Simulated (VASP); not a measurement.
# Which face does Pt expose?, part 3 of 5

Aim: compare the low-index faces of Pt at one level of theory.

VASP 6.6.1; PBEsol; plane waves and PAW (Pt).

So far. Step 3 (The bulk reference, job self-consistent run, k-mesh …): The run ends at a pressure of -0.99 GPa. Step 4 (Relaxing the slab, 7 atoms, face Pt(111)): The run ended after 4 ionic steps, 0.003 eV below its first step, once the forces on the free atoms met EDIFFG = -0.03.

## Step 5: Potential and states of the slab, 7 atoms, face Pt(111)

A static run writes the electrostatic potential without exchange and correlation (LVHAR), which is flat in the vacuum and gives the level to count from. The dipole correction cancels the field that unlike faces would set up across the vacuum.

The input, INCAR:

```
SYSTEM = Pt
PREC = Normal
ENCUT = 320
EDIFF = 1E-06
NELM = 120
ISMEAR = 1
SIGMA = 0.15
LREAL = .FALSE.
ALGO = Fast
GGA = PS
NBANDS = 43
LORBIT = 11
LWAVE = .FALSE.
LCHARG = .TRUE.
KPAR = 4
IDIPOL = 3
LDIPOL = .TRUE.
DIPOL = 0.5 0.5 0.5
LVHAR = .TRUE.
LVACPOTAV = .TRUE.
NEDOS = 1500
```

The input, POSCAR:

```
Pt
1.0
    2.7691764907      0.0000000000      0.0000000000
    1.3845882454      2.3981771885      0.0000000000
    0.0000000000      0.0000000000     28.5661388200
Pt
7
Direct
    0.0000000000      0.0000000000      0.2623401404
    0.3333333300      0.3333333300      0.3420876295
    0.6666666700      0.6666666700      0.4209117043
    0.0000000000      0.0000000000      0.5000000000
    0.3333333300      0.3333333300      0.5790882957
    0.6666666700      0.6666666700      0.6579123705
    0.0000000000      0.0000000000      0.7376598596
```

The input, KPOINTS:

```
Automatic mesh
0
Gamma
12 12 1
0 0 0
```

Potentials, in the order of the species: Pt (PBE family, release 64).

Command:

```sh
$ mpirun -np 4 vasp_std
```

The program printed:

```text
[... set-up lines as in an earlier step ...]
 entering main loop
       N       E                     dE             d eps       ncg     rms          rms(c)
DAV:   1     0.358871308860E+03    0.35887E+03   -0.26169E+04  1650   0.998E+02
DAV:   2    -0.313193617658E+02   -0.39019E+03   -0.37086E+03  1978   0.255E+02
DAV:   3    -0.498169242024E+02   -0.18498E+02   -0.17256E+02  1963   0.510E+01
DAV:   4    -0.504775652638E+02   -0.66064E+00   -0.62685E+00  2023   0.925E+00
DAV:   5    -0.504928082064E+02   -0.15243E-01   -0.15255E-01  1889   0.150E+00    0.327E+01
RMM:   6    -0.539839367927E+02   -0.34911E+01   -0.81625E+00  1723   0.139E+01    0.317E+01
RMM:   7    -0.628777215122E+02   -0.88938E+01   -0.16451E+01  1913   0.129E+01    0.320E+01
RMM:   8    -0.643163497508E+02   -0.14386E+01   -0.17633E+01  1915   0.157E+01    0.314E+01
RMM:   9    -0.524846800224E+02    0.11832E+02   -0.56916E+00  1743   0.976E+00    0.174E+01
RMM:  10    -0.513626371530E+02    0.11220E+01   -0.92178E+00  1897   0.111E+01    0.171E+01
RMM:  11    -0.479166106196E+02    0.34460E+01   -0.24179E+00  1751   0.632E+00    0.882E+00
RMM:  12    -0.475408667023E+02    0.37574E+00   -0.54808E-01  1747   0.245E+00    0.595E+00
RMM:  13    -0.473046023921E+02    0.23626E+00   -0.18569E-01  1791   0.154E+00    0.328E+00
RMM:  14    -0.473358317794E+02   -0.31229E-01   -0.67532E-02  1851   0.757E-01    0.343E+00
RMM:  15    -0.474549576863E+02   -0.11913E+00   -0.14813E-01  2019   0.143E+00    0.523E+00
RMM:  16    -0.473164452476E+02    0.13851E+00   -0.15030E-02  1718   0.524E-01    0.293E+00
RMM:  17    -0.472661002321E+02    0.50345E-01   -0.12085E-02  1814   0.419E-01    0.789E-01
RMM:  18    -0.472642590277E+02    0.18412E-02   -0.26053E-03  1898   0.172E-01    0.472E-01
RMM:  19    -0.472618826157E+02    0.23764E-02   -0.14920E-03  1791   0.140E-01    0.223E-01
RMM:  20    -0.472617227867E+02    0.15983E-03   -0.37339E-04  1917   0.608E-02    0.163E-01
RMM:  21    -0.472616220904E+02    0.10070E-03   -0.17114E-04  1749   0.522E-02    0.112E-01
RMM:  22    -0.472615188343E+02    0.10326E-03   -0.75784E-05  1772   0.328E-02    0.685E-02
RMM:  23    -0.472615177023E+02    0.11320E-05   -0.39369E-05  1804   0.210E-02    0.274E-02
RMM:  24    -0.472615503492E+02   -0.32647E-04   -0.36003E-05  1868   0.207E-02    0.351E-02
RMM:  25    -0.472615584490E+02   -0.80998E-05   -0.54175E-06  1413   0.916E-03    0.200E-02
RMM:  26    -0.472615655001E+02   -0.70510E-05   -0.25027E-06  1131   0.585E-03    0.136E-02
RMM:  27    -0.472615751969E+02   -0.96968E-05   -0.21502E-06  1114   0.546E-03    0.417E-03
RMM:  28    -0.472615806713E+02   -0.54744E-05   -0.91513E-07   993   0.323E-03    0.513E-03
RMM:  29    -0.472615842460E+02   -0.35747E-05   -0.36223E-07   851   0.198E-03    0.257E-03
RMM:  30    -0.472615861520E+02   -0.19060E-05   -0.11010E-07   517   0.136E-03    0.156E-03
RMM:  31    -0.472615874338E+02   -0.12818E-05   -0.66112E-08   554   0.134E-03    0.197E-03
RMM:  32    -0.472615880890E+02   -0.65525E-06   -0.22955E-08   348   0.101E-03
 -----------------------------------------------------------------------------
|                                                                             |
|           W    W    AA    RRRRR   N    N  II  N    N   GGGG   !!!           |
|           W    W   A  A   R    R  NN   N  II  NN   N  G    G  !!!           |
|           W    W  A    A  R    R  N N  N  II  N N  N  G       !!!           |
|           W WW W  AAAAAA  RRRRR   N  N N  II  N  N N  G  GGG   !            |
|           WW  WW  A    A  R   R   N   NN  II  N   NN  G    G                |
|           W    W  A    A  R    R  N    N  II  N    N   GGGG   !!!           |
|                                                                             |
|     Did not find any points to average over, which means that no vacuum     |
|     field-free region was found. Please increase the size of  your cell     |
|     in the dimension of the dipole correction to obtain accurate            |
|     workfunction values.                                                    |
|                                                                             |
 -----------------------------------------------------------------------------

   1 F= -.47261588E+02 E0= -.47259179E+02  d E =-.722873E-02
```

The job ended after 30 s (4 MPI ranks of AMD EPYC 7R43, shared host; peak memory 0.58 GiB; 2 min of CPU time).

OUTCAR, selected parts (step 5):

```text
   NELECT =      70.0000    total number of electrons

 dipolmoment           0.000000      0.000000      0.000000 electrons x Angstroem

 E-fermi :   3.5795

 k-point     1 :       0.0000    0.0000    0.0000
  band No.  band energies     occupation
    ...
     38       3.4203      2.06072
     39       3.4203      2.06072
     40       3.5807      0.98664
     41       3.6028      0.74069
     42       3.6028      0.74067
     43       3.8906     -0.01251

  Total       -5.3413199     -5.3413199     -1.0572456     -0.0000000     -0.0000000      0.0000000
  in kB      -45.1103010    -45.1103010     -8.9290044     -0.0000000     -0.0000000      0.0000000
  external PRESSURE =     -33.0498688 kB  Pullay stress =       0.0000000 kB

 POSITION                                       TOTAL-FORCE (eV/Angst)
 -----------------------------------------------------------------------------------
      0.00000      0.00000      7.49404         0.000000      0.000000     -0.000365
      1.38459      0.79939      9.77212        -0.000000     -0.000000      0.028107
      2.76918      1.59878     12.02382        -0.000000     -0.000000      0.035804
      0.00000      0.00000     14.28307        -0.000000     -0.000000      0.000000
      1.38459      0.79939     16.54232         0.000000      0.000000     -0.035804
      2.76918      1.59878     18.79402         0.000000      0.000000     -0.028107
      0.00000      0.00000     21.07209         0.000000     -0.000000      0.000365
 -----------------------------------------------------------------------------------
    total drift:                                0.000000      0.000000      0.000000

  FREE ENERGIE OF THE ION-ELECTRON SYSTEM (eV)
  ---------------------------------------------------
  free  energy   TOTEN  =       -47.2615880890 eV

  energy  without entropy=      -47.2543593596  energy(sigma->0) =      -47.25917851

 vacuum level on the upper side and lower side of the slab         9.353         9.353

[... 7 parts as in an earlier step ...]

[... 10 further parts left out ...]
```

Numbers from this step:

* electronic cycles: 32
* Fermi energy: 3.579 eV
* dipole moment: 0, 0, 0 e·Å
* vacuum levels: 9.353, 9.353 eV
* work functions of the upper and lower face: 5.774, 5.774 eV

The planar average of the electrostatic potential oscillates, so the rows of the table below give means over windows of 2.27 Å about each position, cut where the curve ends. Its maxima inside the range that stand out by 2 % of the span (Å: eV): 8.6: 0.505, 10.9: -0.0066, 13.1: 0.0437, 15.4: 0.0437, 17.7: -0.0066, 20.0: 0.505. Its minima: 7.5: -21.4, 9.7: -21.7, 12.0: -21.8, 14.3: -21.8, 16.6: -21.8, 18.8: -21.7, 21.1: -21.4.

Zero at the Fermi level. Table of planar average of the electrostatic potential by height; means over each step:

```
height (Å)  planar average of the electrostatic potential (eV)
      1.14                                                5.78
      3.41                                                5.78
      5.68                                                3.95
      7.95                                               -10.7
     10.22                                               -11.2
     12.49                                               -11.2
     14.76                                               -11.2
     17.03                                               -11.3
     19.30                                               -10.9
     21.57                                               -8.88
     23.84                                                5.67
     26.11                                                5.78
     28.38                                                5.78
```

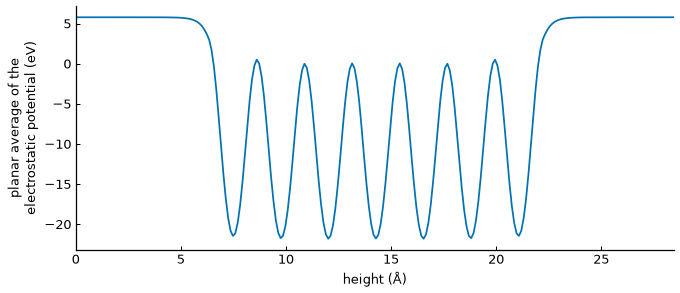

Planar average of the electrostatic potential against height.

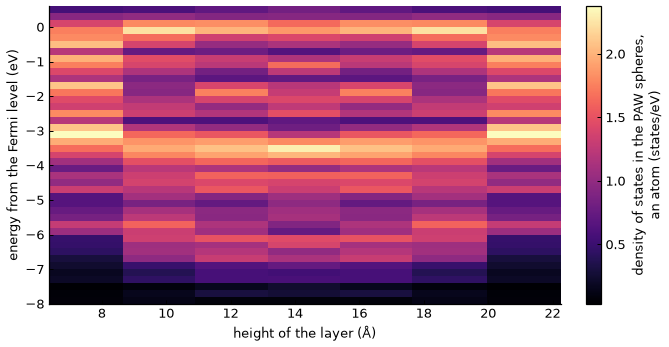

Density of states in the PAW spheres, an atom over height of the layer and energy from the Fermi level.

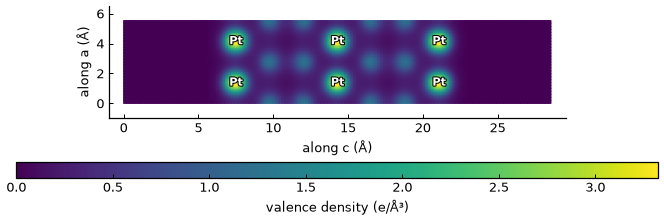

Valence density in the ca plane at fractional y = 0.000, with atoms of Pt within 0.2 Å of it. It is the smooth field of the valence electrons, not physical close to the nuclei. The map starts off the cell's origin, so that atoms lie inside it.

The map of layer states is cut here 0.5 eV above the Fermi level, so it leaves out the states above that.

The vacuum level lies 5.77 eV above the Fermi level at the upper face; both faces agree, as the slab has next to no dipole.

The program found no field-free point at its default tolerance, but its printed level agrees with the flat part of the planar average.

On this mesh the fine structure of the density of states is sampling noise, and high empty states may be cut by the number of bands.

## Step 6: Relaxing the slab, 7 atoms, face Pt(100)

The input, INCAR:

```
SYSTEM = Pt
PREC = Normal
ENCUT = 320
EDIFF = 1E-05
NELM = 120
ISMEAR = 1
SIGMA = 0.15
LREAL = .FALSE.
ALGO = Fast
GGA = PS
NBANDS = 43
LORBIT = 11
LWAVE = .FALSE.
LCHARG = .FALSE.
KPAR = 4
IBRION = 2
NSW = 40
ISIF = 2
EDIFFG = -0.03
POTIM = 0.4
MAXMIX = 40
```

The input, POSCAR:

```
Pt
1.0
    2.7691764907      0.0000000000      0.0000000000
    0.0000000000      2.7691764907      0.0000000000
    0.0000000000      0.0000000000     26.7486208494
Pt
7
Direct
    0.0000000000      0.0000000000      0.2803882900
    0.5000000000      0.5000000000      0.3535921900
    0.0000000000      0.0000000000      0.4267961000
    0.5000000000      0.5000000000      0.5000000000
    0.0000000000      0.0000000000      0.5732039000
    0.5000000000      0.5000000000      0.6464078100
    0.0000000000      0.0000000000      0.7196117100
```

The input, KPOINTS:

```
Automatic mesh
0
Gamma
11 11 1
0 0 0
```

Command:

```sh
$ mpirun -np 4 vasp_std
```

The program printed:

```text
[... set-up lines as in an earlier step ...]
 entering main loop
       N       E                     dE             d eps       ncg     rms          rms(c)
DAV:   1     0.363349644943E+03    0.36335E+03   -0.25936E+04  1822   0.991E+02
DAV:   2    -0.296532619337E+02   -0.39300E+03   -0.37375E+03  2179   0.253E+02
DAV:   3    -0.491935878950E+02   -0.19540E+02   -0.18560E+02  2204   0.520E+01
DAV:   4    -0.498310768125E+02   -0.63749E+00   -0.62264E+00  2226   0.937E+00
DAV:   5    -0.498500507088E+02   -0.18974E-01   -0.18540E-01  2123   0.160E+00    0.319E+01
RMM:   6    -0.554369457654E+02   -0.55869E+01   -0.10124E+01  1816   0.148E+01    0.344E+01
RMM:   7    -0.506807869632E+02    0.47562E+01   -0.76138E+00  1829   0.986E+00    0.201E+01
RMM:   8    -0.528533069144E+02   -0.21725E+01   -0.79574E+00  1836   0.113E+01    0.211E+01
RMM:   9    -0.470796461249E+02    0.57737E+01   -0.33661E+00  1824   0.774E+00    0.611E+00
RMM:  10    -0.469631862287E+02    0.11646E+00   -0.21308E+00  1823   0.558E+00    0.661E+00
RMM:  11    -0.466326770173E+02    0.33051E+00   -0.56066E-01  1824   0.313E+00    0.347E+00
RMM:  12    -0.466329402324E+02   -0.26322E-03   -0.21760E-01  1830   0.156E+00    0.337E+00
RMM:  13    -0.467244216705E+02   -0.91481E-01   -0.91717E-02  1835   0.121E+00    0.448E+00
RMM:  14    -0.465703962356E+02    0.15403E+00   -0.36104E-02  1824   0.844E-01    0.918E-01
RMM:  15    -0.465670785036E+02    0.33177E-02   -0.68429E-03  1847   0.286E-01    0.626E-01
RMM:  16    -0.465650090435E+02    0.20695E-02   -0.86077E-04  1882   0.104E-01    0.303E-01
RMM:  17    -0.465642720131E+02    0.73703E-03   -0.14281E-03  1852   0.137E-01    0.554E-02
RMM:  18    -0.465643050163E+02   -0.33003E-04   -0.20418E-04  1791   0.445E-02    0.591E-02
RMM:  19    -0.465642830902E+02    0.21926E-04   -0.34265E-05  1230   0.195E-02    0.227E-02
RMM:  20    -0.465642902142E+02   -0.71239E-05   -0.19921E-05  1090   0.165E-02
   1 F= -.46564290E+02 E0= -.46557495E+02  d E =-.465643E+02
 curvature:   0.00 expect dE= 0.000E+00 dE for cont linesearch  0.000E+00
 trial: gam= 0.00000 g(F)=  0.229E-01 g(S)=  0.000E+00 ort = 0.000E+00 (trialstep = 0.100E+01)
 search vector abs. value=  0.229E-01
 bond charge predicted
       N       E                     dE             d eps       ncg     rms          rms(c)
DAV:   1    -0.465770663410E+02   -0.12783E-01   -0.50440E+00  1848   0.847E+00    0.569E-01
RMM:   2    -0.466032745244E+02   -0.26208E-01   -0.55083E-02  1824   0.128E+00    0.165E+00
RMM:   3    -0.465812855181E+02    0.21989E-01   -0.10334E-02  1846   0.526E-01    0.214E-01
RMM:   4    -0.465810529438E+02    0.23257E-03   -0.29233E-03  1909   0.242E-01    0.171E-01
RMM:   5    -0.465811160409E+02   -0.63097E-04   -0.63424E-04  1918   0.116E-01    0.158E-01
RMM:   6    -0.465810440976E+02    0.71943E-04   -0.25122E-04  1819   0.682E-02    0.708E-02
RMM:   7    -0.465810520057E+02   -0.79081E-05   -0.82291E-05  1604   0.346E-02
   2 F= -.46581052E+02 E0= -.46574309E+02  d E =-.167618E-01
[... from here on, the cycles between the ionic steps are left out ...]
   3 F= -.46584970E+02 E0= -.46578215E+02  d E =-.206802E-01
   4 F= -.46585212E+02 E0= -.46578443E+02  d E =-.209217E-01
   5 F= -.46587705E+02 E0= -.46580816E+02  d E =-.249314E-02
   6 F= -.46588218E+02 E0= -.46581264E+02  d E =-.300655E-02
   7 F= -.46588215E+02 E0= -.46581266E+02  d E =-.300338E-02
   8 F= -.46588718E+02 E0= -.46581812E+02  d E =-.502462E-03
   9 F= -.46589723E+02 E0= -.46582930E+02  d E =-.150757E-02
  10 F= -.46590152E+02 E0= -.46583584E+02  d E =-.193716E-02
  11 F= -.46590234E+02 E0= -.46583597E+02  d E =-.201876E-02
  12 F= -.46590631E+02 E0= -.46584039E+02  d E =-.397020E-03
 trial-energy change:   -0.000397  1 .order   -0.000376   -0.000547   -0.000205
 step:   1.1528(harm=  1.1528)  dis= 0.00594  next Energy=   -46.590671 (dE=-0.437E-03)
 bond charge predicted
       N       E                     dE             d eps       ncg     rms          rms(c)
DAV:   1    -0.465907058657E+02   -0.82499E-04   -0.74141E-02  1812   0.102E+00    0.533E-02
RMM:   2    -0.465907579694E+02   -0.52104E-04   -0.53353E-04  1812   0.144E-01    0.130E-02
RMM:   3    -0.465907695391E+02   -0.11570E-04   -0.12528E-04  1714   0.591E-02    0.597E-03
RMM:   4    -0.465907748082E+02   -0.52691E-05   -0.30843E-05  1157   0.249E-02
  13 F= -.46590775E+02 E0= -.46584210E+02  d E =-.540746E-03
 curvature:  -1.39 expect dE=-0.160E-03 dE for cont linesearch -0.876E-05
 trial: gam=-0.11290 g(F)=  0.115E-03 g(S)=  0.000E+00 ort = 0.107E-03 (trialstep = 0.808E+00)
 search vector abs. value=  0.114E-03
 reached required accuracy - stopping structural energy minimisation
```

Run time: 1.8 min. Hardware: 4 MPI ranks; peak memory 0.66 GiB; 6.9 min of CPU time.

From OUTCAR (step 6):

```text
   k-points           NKPTS =     21   k-points in BZ     NKDIM =     21   number of bands    NBANDS=     43

   ENCUT  =  320.0 eV  23.52 Ry    4.85 a.u.   4.04  4.04 39.02*2*pi/ulx,y,z

   NELECT =      70.0000    total number of electrons

 E-fermi :   2.8602

 k-point     1 :       0.0000    0.0000    0.0000
  band No.  band energies     occupation
    ...
     33       2.1873      2.00000
     34       2.1999      2.00000
     35       2.6085      2.03904
     36       2.8196      1.43975
     37       2.8196      1.43975
     38       2.9434      0.20242
     39       2.9880     -0.00459
     40       3.2519     -0.00139
     41       3.2519     -0.00139
     42       4.0384     -0.00000
    ...

  Total       -4.0885475     -4.0885475     -0.8914835      0.0000000      0.0000000      0.0000000
  in kB      -31.9357387    -31.9357387     -6.9633982      0.0000000      0.0000000      0.0000000
  external PRESSURE =     -23.6116252 kB  Pullay stress =       0.0000000 kB

 POSITION                                       TOTAL-FORCE (eV/Angst)
 -----------------------------------------------------------------------------------
      0.00000      0.00000      7.55947        -0.000000      0.000000      0.026077
      1.38459      1.38459      9.46395        -0.000000     -0.000000     -0.018742
      0.00000      0.00000     11.41460        -0.000000      0.000000     -0.021525
      1.38459      1.38459     13.37431        -0.000000      0.000000     -0.000000
      0.00000      0.00000     15.33403        -0.000000      0.000000      0.021525
      1.38459      1.38459     17.28468         0.000000     -0.000000      0.018742
      0.00000      0.00000     19.18915         0.000000     -0.000000     -0.026077
 -----------------------------------------------------------------------------------
    total drift:                                0.000000      0.000000     -0.000000

  FREE ENERGIE OF THE ION-ELECTRON SYSTEM (eV)
  ---------------------------------------------------
  free  energy   TOTEN  =       -46.5907748082 eV

  energy  without entropy=      -46.5710802549  energy(sigma->0) =      -46.58420996

[... 1 part as in an earlier step ...]

[... 15 further parts left out ...]
```

CONTCAR:

```
Pt
   1.00000000000000
     2.7691764907000000    0.0000000000000000    0.0000000000000000
     0.0000000000000000    2.7691764907000000    0.0000000000000000
     0.0000000000000000    0.0000000000000000   26.7486208494000017
  Pt
     7
Direct
     0.0000000000000000    0.0000000000000000    0.2826114894537147
     0.5000000000000000    0.5000000000000000    0.3538106041954391
     0.0000000000000000    0.0000000000000000    0.4267358634295329
     0.5000000000000000    0.5000000000000000    0.5000000000000000
     0.0000000000000000    0.0000000000000000    0.5732641365704672
     0.5000000000000000    0.5000000000000000    0.6461893958045609
     0.0000000000000000    0.0000000000000000    0.7173885105462853
```

The run keeps the 16 symmetry operations of its start, so it cannot find a distortion of lower symmetry.

The steps of the relaxation:

```
step  energy less that of the first step (eV)  largest force (eV/Å)
   1                                   0.0000                0.4269
   2                                  -0.0168                0.2223
   3                                  -0.0207                0.1324
   4                                  -0.0209                0.1362
   5                                  -0.0234                0.0802
   6                                  -0.0239                0.0551
   7                                  -0.0239                0.0520
   8                                  -0.0244                0.0394
   9                                  -0.0254                0.0593
  10                                  -0.0259                0.0842
  11                                  -0.0259                0.0749
  12                                  -0.0263                0.0409
  13                                  -0.0265                0.0261
```

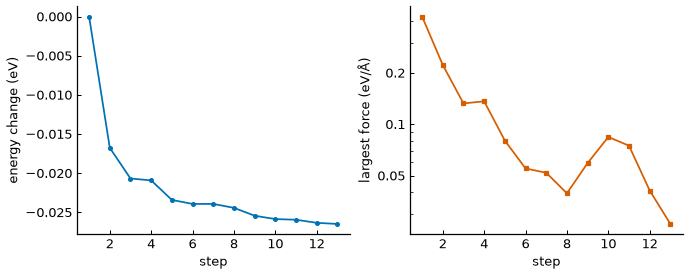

Energy and largest force along the relaxation.

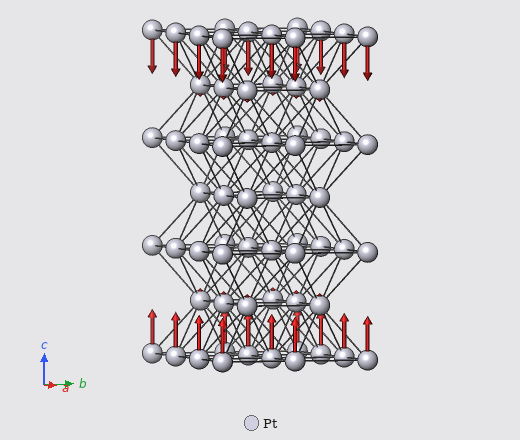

Displacements in the relaxation, exaggerated; the longest in the cell stands for 0.06 Å. 3×2×1 cells are drawn. Some periodic images of atoms are drawn too.

The atoms that moved most (Å):

```csv
atom,dx,dy,dz,length
Pt1,0.000,0.000,0.059,0.059
Pt7,0.000,0.000,-0.059,0.059
Pt6,0.000,0.000,-0.006,0.006
Pt2,0.000,0.000,0.006,0.006
```

Final coordinates:

```
Pt
1.0
     2.76918    0.00000    0.00000
     0.00000    2.76918    0.00000
     0.00000    0.00000   26.74862
Pt
7
Cartesian
  0.0000 0.0000 7.5595
  1.3846 1.3846 9.4639
  0.0000 0.0000 11.4146
  1.3846 1.3846 13.3743
  0.0000 0.0000 15.3340
  1.3846 1.3846 17.2847
  0.0000 0.0000 19.1892
```

This step gave:

- electronic cycles: 87
- free energy (TOTEN): -46.59 eV
- energy at zero smearing: -46.58 eV
- Fermi energy: 2.860 eV

The run ended after 13 ionic steps, 0.026 eV below its first step, once the forces on the free atoms met EDIFFG = -0.03.

(Continued in part 4 of 5.)

[Lines on the potential files, build, host, timing and source positions are cut from VASP's logs without a mark.]

[Logs are printed without paths, hosts, clocks, repeated set-up lines and the standing remarks that a program may print on its own settings, such as how far it seeks lower states.]

[Hosts, paths, dates, database ids (printed as entryN), source tags and the programs' standing remarks are cut or masked in the printed files.]

[Runs that stopped without an error message from VASP are left out.]

[In band tables of VASP the shares of atoms and orbitals are scaled to a sum of 1 inside the atoms' spheres.]
